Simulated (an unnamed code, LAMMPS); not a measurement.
# Relaxing amorphous SiO2 (96 atoms), part 3 of 4

Wanted: the relaxed structure of amorphous SiO2 (96 atoms) and its electronic structure.

unnamed code; Kohn-Sham DFT, PBE, PAW (set soft_2), plane waves.

The cell: 32 Si and 64 O. The quench rate of 50 K/ps far exceeds what a furnace or splat quench reaches. The network of bonds at the start is that of the classical potential that made the cell. Only the Γ point is sampled in the main run, in a cell whose shortest periodic width is 11 Å.

So far. Step 4 (Cell and atoms relaxed): The relaxation changed the energy by -54.3 meV/atom, and atoms moved by 0.18 Å r.m.s., 0.35 Å at most.

**6. Single point at the relaxed geometry**

One more single point at the end of the walk gives the fuller output and checks the residual forces.

Contents of input.yaml:

```yaml
crystal:
  lattice:
    - [11.22442, -0.39734, 0.06305]
    - [-0.39734, 11.284, -0.25231]
    - [0.06305, -0.25231, 10.939]
  atoms:
    - { symbol: Si, position: [0.19505, 0.66173, 0.18883] }
    - { symbol: Si, position: [0.92025, 0.26997, 0.2091] }
    - { symbol: Si, position: [0.43821, 0.55446, 0.86447] }
    - { symbol: Si, position: [0.01146, 0.08992, 0.56916] }
    - { symbol: Si, position: [0.62033, 0.51057, 0.5379] }
    - { symbol: Si, position: [0.85638, 0.90848, 0.41261] }
    - { symbol: Si, position: [0.2322, 0.76826, 0.55724] }
    - { symbol: Si, position: [0.64128, 0.58469, 0.28011] }
    - { symbol: Si, position: [0.82858, 0.80254, 0.92397] }
    - { symbol: Si, position: [0.82791, 0.04656, 0.78538] }
    - { symbol: Si, position: [0.27543, 0.19631, 0.78986] }
    - { symbol: Si, position: [0.27719, 0.29773, 0.05297] }
    - { symbol: Si, position: [0.5238, 0.01368, 0.15719] }
    - { symbol: Si, position: [0.64545, 0.37271, 0.85283] }
    - { symbol: Si, position: [0.49683, 0.08076, 0.44035] }
    - { symbol: Si, position: [0.71716, 0.18338, 0.01889] }
    - { symbol: Si, position: [0.40645, 0.52705, 0.13127] }
    - { symbol: Si, position: [0.90706, 0.47713, 0.79462] }
    - { symbol: Si, position: [0.83096, 0.4559, 0.38506] }
    - { symbol: Si, position: [0.01632, 0.68624, 0.41744] }
    - { symbol: Si, position: [0.23514, 0.55899, 0.68829] }
    - { symbol: Si, position: [0.05959, 0.45549, 0.03998] }
    - { symbol: Si, position: [0.0825, 0.32901, 0.65869] }
    - { symbol: Si, position: [0.62093, 0.71167, 0.74797] }
    - { symbol: Si, position: [0.50914, 0.28207, 0.63331] }
    - { symbol: Si, position: [0.21201, 0.91214, 0.78922] }
    - { symbol: Si, position: [0.26147, 0.91208, 0.06514] }
    - { symbol: Si, position: [0.71556, 0.84209, 0.19166] }
    - { symbol: Si, position: [0.65903, 0.93144, 0.59714] }
    - { symbol: Si, position: [0.22867, 0.99303, 0.4437] }
    - { symbol: Si, position: [0.03306, 0.70715, 0.80272] }
    - { symbol: Si, position: [0.13865, 0.10284, 0.1967] }
    - { symbol: O, position: [0.57882, 0.57459, 0.41555] }
    - { symbol: O, position: [0.79614, 0.13698, 0.90042] }
    - { symbol: O, position: [0.69924, 0.71746, 0.25901] }
    - { symbol: O, position: [0.07608, 0.8467, 0.773] }
    - { symbol: O, position: [0.88386, 0.32796, 0.34435] }
    - { symbol: O, position: [0.58396, 0.88733, 0.16782] }
    - { symbol: O, position: [0.95356, 0.73551, 0.92856] }
    - { symbol: O, position: [0.15876, 0.2686, 0.76231] }
    - { symbol: O, position: [0.13153, 0.01475, 0.55435] }
    - { symbol: O, position: [0.51273, 0.41889, 0.5872] }
    - { symbol: O, position: [0.17132, 0.03822, 0.32041] }
    - { symbol: O, position: [0.17068, 0.37494, 0.00741] }
    - { symbol: O, position: [0.94952, 0.08291, 0.70596] }
    - { symbol: O, position: [0.97941, 0.38526, 0.14123] }
    - { symbol: O, position: [0.32414, 0.22902, 0.92885] }
    - { symbol: O, position: [0.49462, 0.67845, 0.81485] }
    - { symbol: O, position: [0.94312, 0.8008, 0.38748] }
    - { symbol: O, position: [0.23593, 0.20965, 0.16141] }
    - { symbol: O, position: [0.38745, 0.98392, 0.10857] }
    - { symbol: O, position: [0.71866, 0.03881, 0.68668] }
    - { symbol: O, position: [0.59681, 0.835, 0.68621] }
    - { symbol: O, position: [0.14885, 0.99767, 0.0888] }
    - { symbol: O, position: [0.33447, 0.50181, 0.77035] }
    - { symbol: O, position: [0.23014, 0.05593, 0.78502] }
    - { symbol: O, position: [0.66255, 0.30508, 0.97834] }
    - { symbol: O, position: [0.93751, 0.60707, 0.73317] }
    - { symbol: O, position: [0.84769, 0.92179, 0.84673] }
    - { symbol: O, position: [0.76545, 0.4532, 0.81827] }
    - { symbol: O, position: [0.0105, 0.16198, 0.21447] }
    - { symbol: O, position: [0.25854, 0.85139, 0.43846] }
    - { symbol: O, position: [0.54517, 0.20404, 0.51113] }
    - { symbol: O, position: [0.52267, 0.08191, 0.29302] }
    - { symbol: O, position: [0.65346, 0.61167, 0.64413] }
    - { symbol: O, position: [0.761, 0.86549, 0.51764] }
    - { symbol: O, position: [0.72386, 0.721, 0.85207] }
    - { symbol: O, position: [0.92172, 0.03516, 0.4618] }
    - { symbol: O, position: [0.11128, 0.58703, 0.08758] }
    - { symbol: O, position: [0.28199, 0.85483, 0.67238] }
    - { symbol: O, position: [0.26669, 0.8767, 0.91938] }
    - { symbol: O, position: [0.93304, 0.56223, 0.42303] }
    - { symbol: O, position: [0.29451, 0.64362, 0.58067] }
    - { symbol: O, position: [0.38072, 0.23146, 0.69009] }
    - { symbol: O, position: [0.15858, 0.44917, 0.61633] }
    - { symbol: O, position: [0.74055, 0.44021, 0.50324] }
    - { symbol: O, position: [0.05384, 0.22952, 0.54737] }
    - { symbol: O, position: [0.97791, 0.47344, 0.9231] }
    [... 12 atom lines left out ...]
    - { symbol: O, position: [0.31108, 0.58922, 0.22292] }
    - { symbol: O, position: [0.15756, 0.63706, 0.78973] }
    - { symbol: O, position: [0.38345, 0.38333, 0.11655] }
    - { symbol: O, position: [0.11593, 0.6705, 0.31204] }
    - { symbol: O, position: [0.3541, 0.06901, 0.46666] }
    - { symbol: O, position: [0.95296, 0.3682, 0.7078] }
kpoints:
  mp_grid: { grid: [1, 1, 1] }
hamiltonian:
  xc: pbe
scf:
  occupations: { method: fermi_dirac, width: 0.025 }
output:
  forces: true
  stress: true
  populations: true
  dos:
    method: { smearing: { sigma: 0.08 } }
    de: 0.05
    projected: { site_lists: { O: [O], Si: [Si] } }
  eigenvalues: true
  write_density: true
  write_potential: true
  volumetric_format: npy
```

Run with:

```sh
> dft run input.yaml --threads 4 --pin off --max-ram 8192MiB --backend cpu --events-out ev --progress --plain --runs-dir out
```

Numbers of over 12 decimals in the logs are rounded to 6 here.

The log of the run:

```text
[...]
Crystal: 96 atoms, lattice volume = 1383.020 Å³
Basis set: ecut = 420 eV, 27027 PW (Γ), exchange–correlation on 160×160×150 points (8 copies of the dense FFT grid, shifted against one another)
Bands: 352, of which v1, the nominal top of the filled ones, is band 256 counted from 1 (255 counted from 0)
Symmetry: 1 space group operations
[...]
k-points: 1
[...]
SCF iter   1: F=—  HF=-56764.942662 eV  |F-HF|=—  |Δ(HF+E_count)|=         —  Δρ=1.73e-3  dr2=5.66e-2  ethr=1.77e-3  ⟨swp⟩=7.0  Hψ=1619  notcnv=0  defer=87
[...]
SCF iter   9: F=-56764.936355 eV  HF=-56764.936355 eV  |F-HF|=1.17e-8  |Δ(HF+E_count)|=   7.93e-8  Δρ=7.27e-7  dr2=9.37e-9  ethr=1.95e-11  ⟨swp⟩=10.0  Hψ=2252  notcnv=0
SCF 1 converged in 9 iterations: F = -56764.936355 eV  dr2 = 9.37e-9
[...]
WARN: The input density's exchange-correlation potential varies sharply where the density is thin. Do not read a vacuum level from v_tot or v_xc, or from such a field of the output density. On a cell that repeats whose density bears no net charge and no dipole along the vacuum's axis use v_es (v_loc + v_h of the components); [...]
SCF converged after 9 iterations
Free energy (F): -56764.936355 eV
[...]
Internal energy: -56764.936355 eV  (E = F + TS)
E sigma→0 (E₀):  -56764.936355 eV
Fermi energy:    4.098049 eV
[...]
--- Forces (eV/Å), atoms counted from 1 ---
  atom   1  Si     0.00122715    -0.00671409    -0.00136406
  atom   2  Si     0.00305546    -0.00452851    -0.00178353
  atom   3  Si    -0.00346000     0.00472113    -0.00529241
  atom   4  Si     0.00697514     0.00323543     0.00807977
  atom   5  Si     0.00508129     0.00578439    -0.00103318
  atom   6  Si    -0.00293672    -0.00737920    -0.00316928
  atom   7  Si     0.00022872    -0.00583981     0.01140322
  atom   8  Si     0.00360346     0.00596894     0.00198854
  atom   9  Si     0.00308172     0.00306207    -0.00462881
  atom  10  Si     0.00640034    -0.00749827    -0.00028617
  atom  11  Si    -0.00587539    -0.00050635    -0.00322455
  atom  12  Si    -0.00522601    -0.00547734     0.00840503
  atom  13  Si     0.00410539     0.00260831    -0.00055493
  atom  14  Si     0.00366799    -0.00190305     0.00581743
[...]
atom  95  O     -0.00494536     0.00210912     0.00152787
  atom  96  O     -0.00241582    -0.00236962    -0.00230560
  max |Σ_I F_I| component: 3.33e-5 eV/Å
--- Stress (GPa, compression-positive) ---
       -0.005651      -0.007808       0.000366
       -0.007808      -0.006714      -0.004140
        0.000364      -0.004141      -0.014977
  P = ⅓ Tr σ = -0.0091 GPa (-0.091 kbar)
--- Band table (eV) ---
[...]
--- Löwdin populations: 96 sites ---
  site symbol       q [e]
     0     Si      2.1968
     1     Si      2.1971
     2     Si      2.2171
[...]
95      O      6.7810
  spilling = 0.013707 (of n_electrons = 512.000000)
```

Run time: 25 s. Hardware: 4 threads of Arm Neoverse V1, shared host; peak memory 1.6 GiB; 96 s of CPU time.

The program notes that the exchange-correlation potential is rough where the density is thin.

Numbers from this run:

| Item | Value |
| --- | --- |
| free energy | -56764.9364 eV |
| free energy per atom | -591.3014 eV/atom |
| SCF cycles | 9 |
| pressure | -0.009114 GPa |
| r.m.s. force component | 0.00338 eV/Å |
| longest force | 0.01281 eV/Å |
| Fermi energy | 4.098 eV |
| gap (highest filled to lowest empty level) | 5.357 eV |
| spilling of the projection | 0.01371 |

Löwdin charges by element (they lack the spilled electrons, 0.073 e an atom on average):

```tsv
element	coordination	atoms	mean charge (e)	spread	least	most
O	all	64	-0.784	0.0084	-0.801	-0.758
Si	all	32	1.79	0.012	1.75	1.80
```

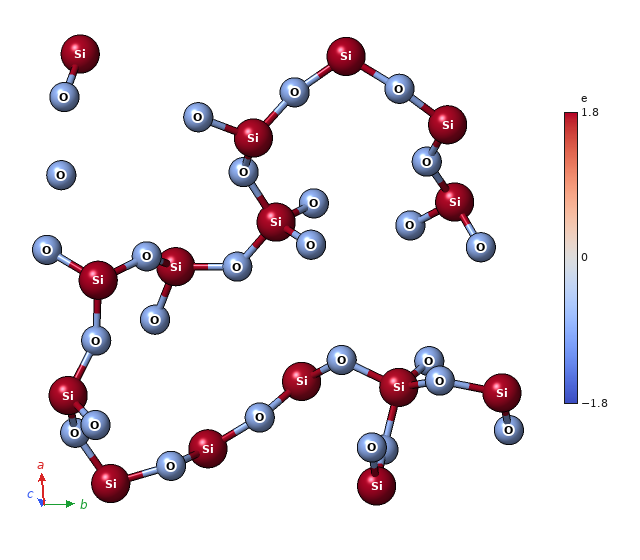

Atoms coloured by Löwdin charge. Drawn is a slice 4 Å thick, seen along the normal of the ab plane. Bonds to atoms that aren't drawn are left out.

States in the cell by windows of 1 eV, zero at the Fermi level; the larger projections on atomic orbitals stand beside the total:

```tsv
from (eV)	to (eV)	total	O p	Si p
-10	-9	21.6	15.3	2.3
-9	-8	32.8	24.8	6.4
-8	-7	43.3	33.9	8.4
-7	-6	14.2	11.2	1.7
-6	-5	60.9	52.6	4.5
-5	-4	85.5	79.5	2.9
-4	-3	76.1	73.0	1.3
-3	-2	19.4	19.0	0.1
-2	2	0.0	0.0	0.0
2	3	2.0	0.1	0.0
3	4	0.0	0.0	0.0
4	5	14.7	1.3	4.4
```

Between -23 and -10 eV lie 158 more states.

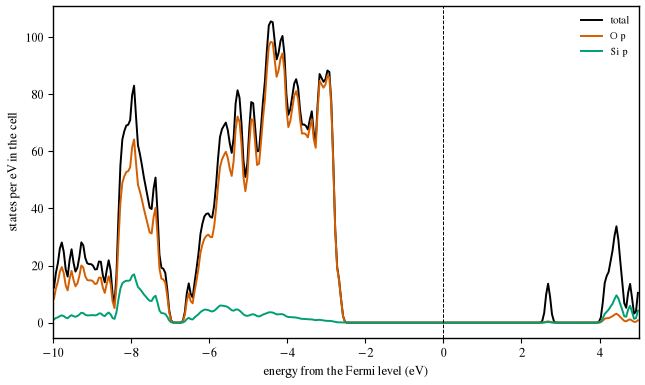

Total and projected density of states, with the broadening of the input.

The levels nearest the highest filled one (over half full), pooled over k-points and spins:

```tsv
level less the highest filled one (eV)	occupation
-0.218	2
-0.203	2
-0.180	2
-0.139	2
-0.13	2
0	2
5.36	0
6.83	0
6.95	0
7.03	0
7.11	0
7.13	0
```

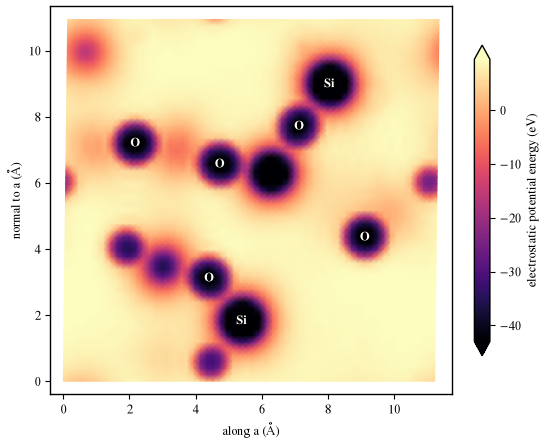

Electrostatic potential energy in the ac plane at fractional y = 0.456, with atoms of Si and O within 0.2 Å of it. With pseudopotentials it is smooth inside the atoms' cores, unlike the true potential. The map starts off the cell's origin, so that atoms lie inside it.

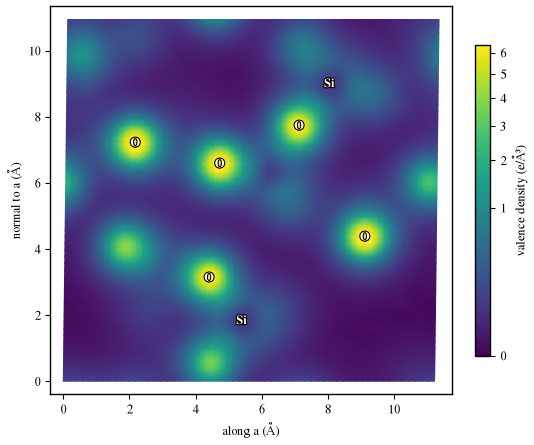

Valence density in the ac plane at fractional y = 0.456, with atoms of Si and O within 0.2 Å of it. It is the smooth field of the valence electrons, not physical close to the nuclei. The map starts off the cell's origin, so that atoms lie inside it. The colour scale is stretched toward low values.

Mean Löwdin charges: O -0.78, Si +1.79 e (they miss 1.4 % of the electrons, so they add up to more than the cell's charge).

A closer look about Si31, whose charge lies farthest from its element's mean: 11 atoms, nearest first, numbered in the order of the input, with positions taken from that point.

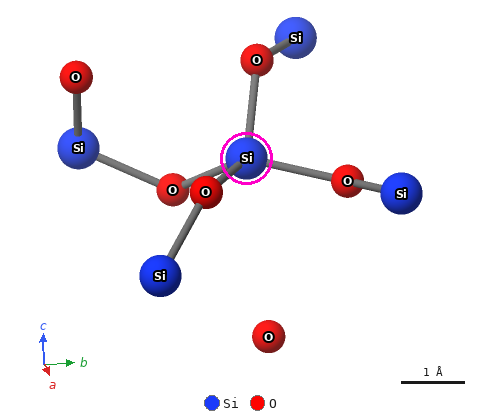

The atoms of the table, within 3.1 Å (arrows a, b, c point along x, y, z); some may hide others; the central atom is ringed.

```tsv
atom	x	y	z	distance (Å)	bonds	Löwdin charge (e)
Si31	0.00	0.00	0.00	0.00	4	1.75
O92	1.42	-0.84	-0.12	1.66	2	-0.78
O36	0.43	1.57	-0.36	1.66	2	-0.77
O39	-0.90	0.32	1.36	1.66	2	-0.77
O58	-1.04	-1.07	-0.74	1.67	2	-0.77
Si18	-1.32	-2.54	-0.04	2.87	4	1.78
O83	0.60	0.20	-2.81	2.88	2	-0.79
Si9	-2.33	1.13	1.29	2.89	4	1.79
Si26	1.93	2.25	-0.19	2.96	4	1.78
O78	-0.52	-2.65	1.37	3.03	2	-0.80
Si21	2.32	-1.72	-1.20	3.13	4	1.77
```

The column of bonds counts only the pairs O-Si within 2.08 Å; other neighbours, such as metal atoms beside each other in a compound, aren't counted, and periodic images can show an atom twice.

**7. K-mesh 2×2×2**

Large cells are often run on few k-points; this run checks whether the reference had enough.

input.yaml, as its differences from that of step 6:

```diff
@@ -8,3 +8,3 @@
 kpoints:
-  mp_grid: { grid: [1, 1, 1] }
+  mp_grid: { grid: [2, 2, 2] }
 hamiltonian:
@@ -22,4 +22 @@
   eigenvalues: true
-  write_density: true
-  write_potential: true
-  volumetric_format: npy
```

The log of the run:

```text
[...]
Crystal: 96 atoms, lattice volume = 1383.020 Å³
Basis set: ecut = 420 eV, 27027 PW (Γ), exchange–correlation on 160×160×150 points (8 copies of the dense FFT grid, shifted against one another)
Bands: 352, of which v1, the nominal top of the filled ones, is band 256 counted from 1 (255 counted from 0)
Symmetry: 1 space group operations
[...]
k-points: 8
[...]
SCF iter   1: F=—  HF=-56764.975991 eV  |F-HF|=—  |Δ(HF+E_count)|=         —  Δρ=1.74e-3  dr2=5.76e-2  ethr=1.77e-3  ⟨swp⟩=6.9  Hψ=13710  notcnv=0  defer=476
[...]
SCF iter   8: F=—  HF=-56764.969794 eV  |F-HF|=—  |Δ(HF+E_count)|=   3.05e-7  Δρ=3.88e-6  dr2=1.73e-7  ethr=1.95e-11  ⟨swp⟩=15.4  Hψ=16888  notcnv=0
SCF iter   9: F=-56764.969794 eV  HF=-56764.969794 eV  |F-HF|=1.25e-8  |Δ(HF+E_count)|=   7.99e-8  Δρ=7.60e-7  dr2=1.02e-8  ethr=1.95e-11  ⟨swp⟩=5.0  Hψ=10245  notcnv=0
SCF 1 converged in 9 iterations: F = -56764.969794 eV  dr2 = 1.02e-8
[...]
SCF converged after 9 iterations
Free energy (F): -56764.969794 eV
[...]
Internal energy: -56764.969794 eV  (E = F + TS)
E sigma→0 (E₀):  -56764.969794 eV
Fermi energy:    4.118594 eV
[...]
Σ components = -56764.969794   (vs F -56764.969794, Δ=0.00e0)
--- Forces (eV/Å), atoms counted from 1 ---
  atom   1  Si     0.00179746    -0.00953980    -0.00006646
  atom   2  Si     0.00245612    -0.00586499    -0.00071612
  atom   3  Si    -0.00423995     0.00533370    -0.00499394
  atom   4  Si     0.00443672     0.00396440     0.00805427
[...]
atom  96  O     -0.00385599    -0.00152721    -0.00360995
  max |Σ_I F_I| component: 3.46e-5 eV/Å
--- Stress (GPa, compression-positive) ---
       -0.002022      -0.007520       0.000544
       -0.007519      -0.002221      -0.004654
        0.000543      -0.004656      -0.014158
  P = ⅓ Tr σ = -0.0061 GPa (-0.061 kbar)
--- Band table (eV; the first three rows and the last of 8) ---
[...]
--- Löwdin populations: 96 sites ---
  site symbol       q [e]
     0     Si      2.1969
     1     Si      2.1970
     2     Si      2.2171
[...]
95      O      6.7809
  spilling = 0.013708 (of n_electrons = 512.000000)
```

The job ended after 3.8 min (4 threads; peak memory 6.2 GiB).

The program notes that it cut back its work space to fit the memory limit.

Geometry and reference: those of the single point at the relaxed geometry.

Forces differ from those of the single point at the relaxed geometry by 1.6 meV/Å r.m.s.; the energy by -0.35 meV/atom. It took 3.8 min and 9 cycles; the reference's time can't be set against it, since the two runs asked for unlike analyses.

(Part 3 of 4 ends here.)

[Logs are printed without paths, hosts, clocks, repeated set-up lines and the standing remarks that a program may print on its own settings, such as how far it seeks lower states.]

[Hosts, paths, dates, database ids (printed as entryN), source tags and the programs' standing remarks are cut or masked in the printed files.]
